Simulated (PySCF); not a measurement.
**H$_{5}$O$_{4}$PSSi$_{2}$ (SMILES O=P(O)(O)O[Si]S[SiH3]) (triplet): density, localisation and related maps**

Input

```
{"job": {"kind": "epr"}, "charge": 0, "multiplicity": 3}
Si     0.612153     1.060923    -0.560102
S      2.659729     0.493462    -0.542814
Si     2.520647    -1.247040    -1.837785
O     -0.331520     0.367725     0.689712
P     -1.859446     0.807763     0.942258
O     -2.326230     1.843187     0.003143
O     -2.672337    -0.563439     0.909638
O     -1.895100     1.173837     2.508022
H      3.886993    -1.850562    -1.866950
H      2.119084    -0.830535    -3.209663
H      1.536462    -2.216879    -1.280960
H     -2.416030    -1.182667     1.604983
H     -1.824178     2.126861     2.647969
```

Launched as:

```sh
OMP_NUM_THREADS=1 python cluster_run.py task.json out
```

Geometry: PBE0-D3(BJ)/def2-SVP.

All numbers below come from UKS B3LYP, IGLO-III on O P S Si, pcH-1 on H, non-relativistic, mean-field spin-orbit, GIAO (PySCF 2.14.0, density-fitted response routines).

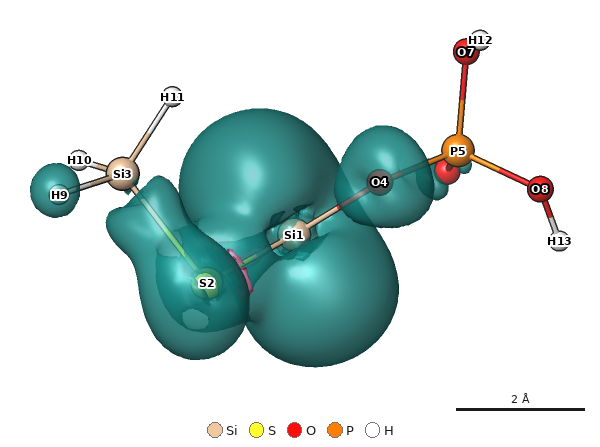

Figure 1. Isosurfaces of the spin density (α minus β) at +0.015 (teal) and −0.015 e/Å³ (pink), seen at a tilt.

Q: Describe the spin distribution.

A: The unpaired spin (2 electrons) lies mostly on Si1 (about 1.4), S2 (about 0.3), O4 (about 0.1) and Si3 (about 0.1), in electrons by Hirshfeld's partition.

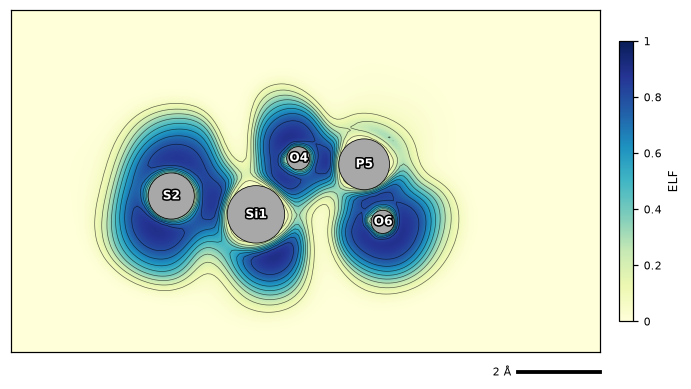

Figure 2. Electron localisation function on the plane of atoms O4, P5 and O6. Grey discs cover the atomic cores.

Q: What does the map show?

A: Atoms in the plane: Si, S, O and P. P–O (1.47 Å): the ELF peaks at about 0.85 between the atoms (a short, strongly polar bond). Si–O (1.71 Å): the ELF peaks at about 0.85 between the atoms, as expected for a shared but strongly polarised pair. Si–S (2.12 Å): the ELF peaks at about 0.85 between the atoms; localised, covalent bonding. P–O (1.61 Å): the ELF peaks at about 0.85 between the atoms: a shared but strongly polarised pair. The ELF also peaks beside Si1, S2, O6 and O4, away from the bonds: non-bonding electrons, paired or unpaired.

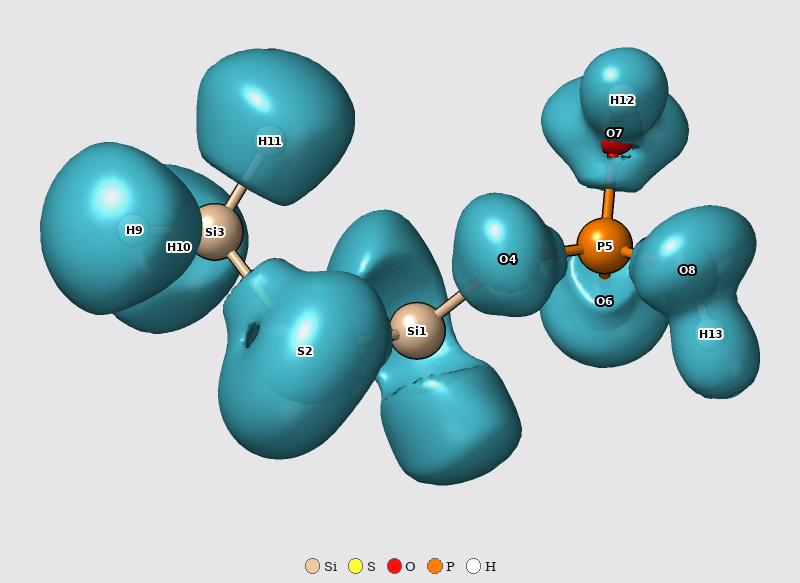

Figure 3. Isosurface of the electron localisation function at 0.75 (cyan), seen across its widest extent. Only the valence region is drawn (cores and ρ < 0.01 e/Å³ removed).

Q: What do the ELF domains correspond to?

A: The ELF exceeds this value in three regions around hydrogen nuclei, two regions on O in which the atom's valence shell and bonds are merged, one region on S in which the atom's valence shell and bonds are merged, one region wrapped around Si (its valence shell) and two joined regions spread over several atoms (H, O), in which their bonds and any lone pairs are merged.

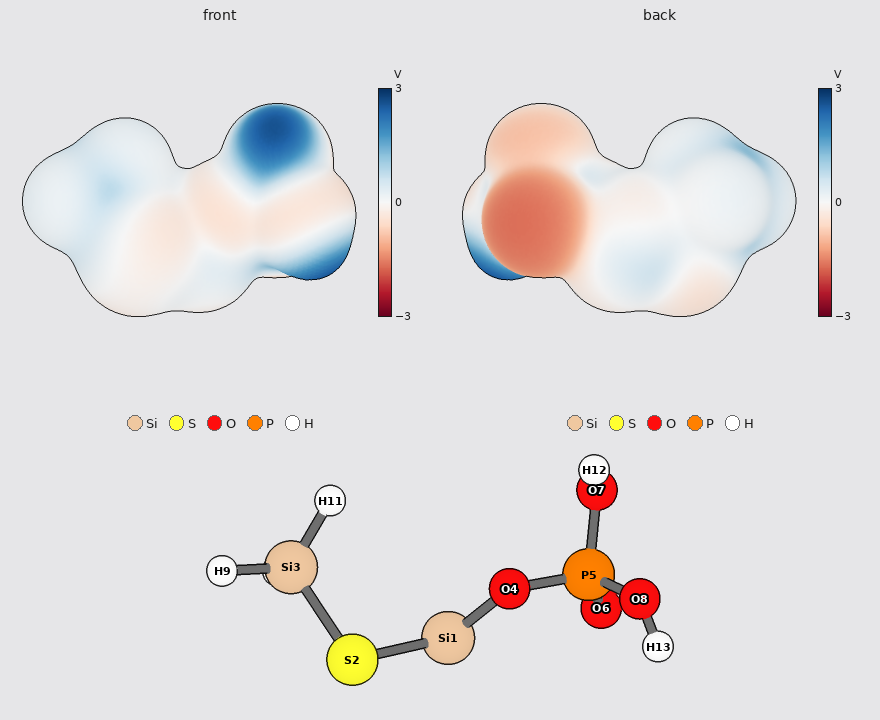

Figure 4. The electrostatic potential painted on the density surface at 0.001 e/bohr³, seen from the front and from behind; red is negative and blue positive. The bare structure is drawn below in the same view.

Q: Which sites attract a positive test charge, and which a negative one?

A: A positive charge is drawn to the negative regions and a negative charge to the positive ones. The most negative region (about −1.6 V) lies over O6, the most positive (about +2.5 V) over H12 and H13. O6 is a likely acceptor of a hydrogen bond.

Run time: the PySCF run behind this (13 atoms in its input) took 5.7 min (wall time) on one thread of Arm Neoverse V1, with a peak memory of 1.4 GiB. The host was shared, so the time is rough.
